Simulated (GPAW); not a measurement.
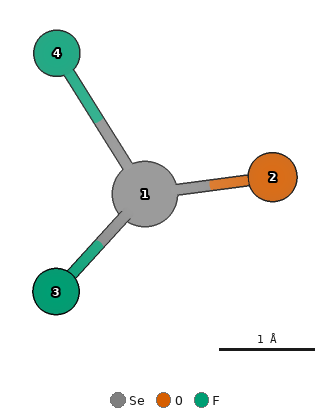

Fig. 1: The input geometry (ball-and-stick view, seen at a tilt; atoms are numbered from 1 in the order of the input).

## SeOF2: property calculation

- system: SeOF2, SMILES O=[Se](F)F
- method: optB88-vdW/real-space grid, RKS, scalar-relativistic datasets (GPAW 26.7.0)

The geometry comes from this level: GFN2-xTB. Figures and captions count atoms from 1; the log counts them from 0 in places.

### Output
```
___ ___ ___ _ _ _
 |   |   |_  | | | |
 | | | | | . | | | |
 |__ |  _|___|_____|  26.7.0
 |___|_|

units:  Angstrom and eV
cores:  1
OpenMP: False

Versions:
  Python: 3.12.14
  ASE:    3.29.0
  Numpy:  2.5.5
  Scipy:  1.18.1
  Libxc:  7.0.0

        _gpaw.cpython-312-aarch64-linux-gnu.so

Input parameters:
  h: 0.18
  maxiter: 100
  mode: fd
  xc: {backend: libvdwxc,
       name: optB88-vdW}

System changes: positions, numbers, cell, pbc, initial_charges, initial_magmoms

Initialize ...

species:
  Se:
    name:    Selenium
    Z:       34.0
    valence: 6
    core:    28
    charge:  0.0  # [|e|]
    file:    Se.PBE.gz
    compensation charges:
      type: gauss
      rc: 0.27  # [Å]
      lmax: 2
    cutoffs:
      filter: 1.77  # [Å]
      core: 2.67  # [Å]
    projectors
    | kind |    occ | energy [eV] | rcut [Å] |
    |------|--------|-------------|----------|
    |   4s |  2.000 |     -17.277 |    0.847 |
    |   4p |  4.000 |      -6.512 |    1.005 |
    |    s |        |       9.935 |    0.847 |
    |    p |        |      20.699 |    1.005 |
    |    d |        |       0.000 |    0.847 |

    Using partial waves for Se as LCAO basis

  O:
    name:    Oxygen
    Z:       8.0
    valence: 6
    core:    2
    charge:  0.0  # [|e|]
    file:    O.PBE.gz
    compensation charges:
      type: gauss
      rc: 0.21  # [Å]
      lmax: 2
    cutoffs:
      filter: 1.17  # [Å]
      core: 0.83  # [Å]
    projectors
    | kind |    occ | energy [eV] | rcut [Å] |
    |------|--------|-------------|----------|
    |   2s |  2.000 |     -23.961 |    0.688 |
    |   2p |  4.000 |      -9.029 |    0.598 |
    |    s |        |       3.251 |    0.688 |
    |    p |        |      18.182 |    0.598 |
    |    d |        |       0.000 |    0.619 |

    Using partial waves for O as LCAO basis

  F:
    name:    Fluorine
    Z:       9.0
    valence: 7
    core:    2
    charge:  0.0  # [|e|]
    file:    F.PBE.gz
    compensation charges:
      type: gauss
      rc: 0.20  # [Å]
      lmax: 2
    cutoffs:
      filter: 1.14  # [Å]
      core: 0.74  # [Å]
    projectors
    | kind |    occ | energy [eV] | rcut [Å] |
    |------|--------|-------------|----------|
    |   2s |  2.000 |     -29.898 |    0.635 |
    |   2p |  5.000 |     -11.110 |    0.635 |
    |    s |        |      -2.687 |    0.635 |
    |    p |        |      16.102 |    0.635 |
    |    d |        |       0.000 |    0.635 |

    Using partial waves for F as LCAO basis

Reference energy: -73572.546002  # eV

Spin-paired calculation

Convergence criteria:
 Maximum [total energy] change in last 3 cyles: 0.0005 eV / valence electron
 Maximum integral of absolute [dens]ity change: 0.0001 electrons / valence electron
 Maximum integral of absolute [eigenst]ate change: 4e-08 eV^2 / valence electron
 Maximum number of scf [iter]ations: 100
 (Square brackets indicate name in SCF output, whereas a 'c' in
 the SCF output indicates the quantity has converged.)

Symmetries present (total): 1

  ( 1  0  0)
  ( 0  1  0)
  ( 0  0  1)

1 k-point (Gamma)
1 k-point in the irreducible part of the Brillouin zone
       k-points in crystal coordinates                weights
   0:     0.00000000    0.00000000    0.00000000          1/1

Wave functions: Uniform real-space grid
  Kinetic energy operator: 6*3+1=19 point O(h^6) finite-difference Laplacian
  ScaLapack parameters: grid=1x1, blocksize=None
  Wavefunction extrapolation:
    Improved wavefunction reuse through dual PAW basis

Occupation numbers: # Zero width

Eigensolver
   Davidson(niter=2)

Densities:
  Coarse grid: 64*64*56 grid
  Fine grid: 128*128*112 grid
  Total Charge: 0.000000

Density mixing:
  Method: separate
  Backend: msr1
  Linear mixing parameter: 0.05
  old densities: 10
  Width of damping distribution: 1.1
  Damping of long wavelength oscillations: 1  # (no daming)

Hamiltonian:
  XC and Coulomb potentials evaluated on a 128*128*112 grid
  Using the optB88 Exchange-Correlation functional
  Interpolation: tri-quintic (5. degree polynomial)
  Poisson solver: FastPoissonSolver using
    Stencil: 6*3+1=19 point O(h^6) finite-difference Laplacian
    FFT axes: []
    FST axes: [np.int64(2), np.int64(0), np.int64(1)]

XC parameters: optB88 with libvdwxc
  Mode: serial
  Semilocal: GGA_X_OPTB88_VDW+LDA_C_PW with 2 nearest neighbor stencil
  Corresponding non-local functional: vdW-DF
  Local blocksize: 128 x 128 x 112
  PAW datasets: PBE

Memory estimate:
  Process memory now: 297.59 MiB
  Calculator: 175.60 MiB
    Density: 83.77 MiB
      Arrays: 44.31 MiB
      Localized functions: 6.15 MiB
      Mixer: 33.31 MiB
    Hamiltonian: 29.44 MiB
      Arrays: 28.98 MiB
      XC: 0.00 MiB
      Poisson: 0.00 MiB
      vbar: 0.46 MiB
    Wavefunctions: 62.39 MiB
      Arrays psit_nG: 26.65 MiB
      Eigensolver: 34.99 MiB
      Projections: 0.01 MiB
      Projectors: 0.74 MiB

Total number of cores used: 1

Number of atoms: 4
Number of atomic orbitals: 16
Number of bands in calculation: 16
Number of valence electrons: 26
Bands to converge: occupied

... initialized

Initializing position-dependent things.

Density initialized from atomic densities
Creating initial wave functions:
  16 bands from LCAO basis set

        .---------------------------.
       /|                           |
      / |                           |
     /  |                           |
    /   |                           |
   /    |                           |
  /     |                           |
 *      |                           |
 |      |                           |
 |      |        FSe                |
 |      |            O              |
 |      |      F                    |
 |      .---------------------------.
 |     /                           /
 |    /                           /
 |   /                           /
 |  /                           /
 | /                           /
 |/                           /
 *---------------------------*

Atomic positions and initial magnetic moments

Positions:
   0 Se     5.447900    5.784200    5.405800    ( 0.0000,  0.0000,  0.0000)
   1 O      6.798800    5.750800    4.703800    ( 0.0000,  0.0000,  0.0000)
   2 F      4.552500    7.091400    4.500000    ( 0.0000,  0.0000,  0.0000)
   3 F      4.500000    4.500000    4.520400    ( 0.0000,  0.0000,  0.0000)

Unit cell:
           periodic     x           y           z      points  spacing
  1. axis:    no    11.298800    0.000000    0.000000    64     0.1765
  2. axis:    no     0.000000   11.591400    0.000000    64     0.1811
  3. axis:    no     0.000000    0.000000    9.905800    56     0.1769

  Lengths:  11.298800  11.591400   9.905800
  Angles:   90.000000  90.000000  90.000000

Effective grid spacing dv^(1/3) = 0.1782

iter:   1 00:00:04   -58.027466
iter:   2 00:00:06   -56.731583   +0.14  -0.86
iter:   3 00:00:09   -53.601738   +0.54  -0.93
iter:   4 00:00:11   -53.577076   -0.09  -1.43
iter:   5 00:00:14   -53.547761   -0.71  -1.58
iter:   6 00:00:16   -53.546650   -1.48  -2.13
iter:   7 00:00:19   -53.542822c  -1.44  -2.29
iter:   8 00:00:21   -53.540852c  -2.58  -2.61
iter:   9 00:00:24   -53.541097c  -2.60  -2.92
iter:  10 00:00:26   -53.540781c  -3.35  -2.98
iter:  11 00:00:29   -53.540773c  -3.84  -3.57
iter:  12 00:00:32   -53.540776c  -4.21  -4.10c
iter:  13 00:00:34   -53.540775c  -5.21  -4.23c
iter:  14 00:00:37   -53.540776c  -5.67  -4.77c
iter:  15 00:00:39   -53.540776c  -5.91  -4.75c
iter:  16 00:00:42   -53.540776c  -6.30  -5.28c
iter:  17 00:00:44   -53.540776c  -6.74  -5.15c
iter:  18 00:00:47   -53.540776c  -7.18  -5.48c
iter:  19 00:00:50   -53.540776c  -7.40c -5.98c

Converged after 19 iterations.

Dipole moment: (0.036535, 0.004717, 0.652485) |e|*Ang

Energy contributions relative to reference atoms: (reference = -73572.546002)

Kinetic:        +39.534741
Potential:      -38.338118
External:        +0.000000
XC:             -55.555739
Entropy (-ST):   +0.000000
Local:           +0.818340
SIC:             +0.000000
--------------------------
Free energy:    -53.540776
Extrapolated:   -53.540776

Non-local optB88 correlation energy: 6.012283
Semilocal GGA_X_OPTB88_VDW+LDA_C_PW energy: -362.810947
(Not including atomic contributions)
 Band  Eigenvalues  Occupancy
    0    -30.31857    2.00000
    1    -29.35759    2.00000
    2    -27.31840    2.00000
    3    -18.25762    2.00000
    4    -13.29918    2.00000
    5    -12.90020    2.00000
    6    -12.02796    2.00000
    7    -10.71159    2.00000
    8    -10.45841    2.00000
    9    -10.05898    2.00000
   10     -9.83856    2.00000
   11     -9.43997    2.00000
   12     -8.93549    2.00000
   13     -3.90223    0.00000
   14     -3.13575    0.00000
   15     -1.01019    0.00000

Fermi level: -6.41886

Gap: 5.033 eV
Transition (v -> c):
  (s=0, k=0, n=12, [0.00, 0.00, 0.00]) -> (s=0, k=0, n=13, [0.00, 0.00, 0.00])
No difference between direct/indirect transitions
Energy: -53.54078 eV
HOMO = -8.935 eV
LUMO                    -3.902 eV
Gap                     5.033 eV
```

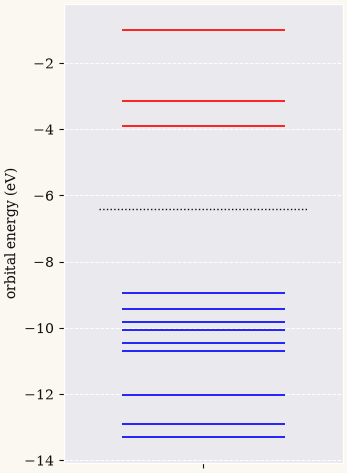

Fig. 2: Orbital energies near the frontier; the dotted line parts filled from empty levels, and levels within 0.02 eV of each other stand side by side. Highest filled −8.94 eV, lowest empty −3.90 eV, 5.04 eV apart.

This output came from the following input.

### The input (sp.py)
```python
from ase.io import read
from gpaw import GPAW

atoms = read('mol.sdf')
atoms.center(vacuum=4.5)

calc = GPAW(mode='fd',
            maxiter=100,
            legacy_gpaw=True,
            xc={'name': 'optB88-vdW', 'backend': 'libvdwxc'},
            h=0.18,
            txt='-')
atoms.calc = calc

energy = atoms.get_potential_energy()
print(f'Energy: {energy:.5f} eV')
homo, lumo = calc.get_homo_lumo()
print(f'HOMO = {homo:.3f} eV')
print(f'LUMO                    {lumo:.3f} eV')
print(f'Gap                     {lumo - homo:.3f} eV')
```

### File mol.sdf
```

     RDKit          3D

  4  3  0  0  0  0  0  0  0  0999 V2000
    0.1231    0.0026    0.6233 Se  0  0  0  0  0  3  0  0  0  0  0  0
    1.4740   -0.0308   -0.0787 O   0  0  0  0  0  0  0  0  0  0  0  0
   -0.7723    1.3098   -0.2825 F   0  0  0  0  0  0  0  0  0  0  0  0
   -0.8248   -1.2816   -0.2621 F   0  0  0  0  0  0  0  0  0  0  0  0
  2  1  1  0
  3  1  1  0
  4  1  1  0
M  CHG  2   1   1   2  -1
M  END
$$$$
```

Run as:
```bash
python sp.py
```

### Summary

| quantity | value |
| --- | --- |
| outcome | converged |
| energy relative to the program's reference atoms | −53.5408 eV |
| HOMO | −8.94 eV |
| LUMO | −3.90 eV |
| dipole moment | 3.14 D |
| hardware | 1 thread of Arm Neoverse V2, 24 GiB of memory available, shared host |
| wall time | 50 s |
| peak memory | 0.86 GiB |
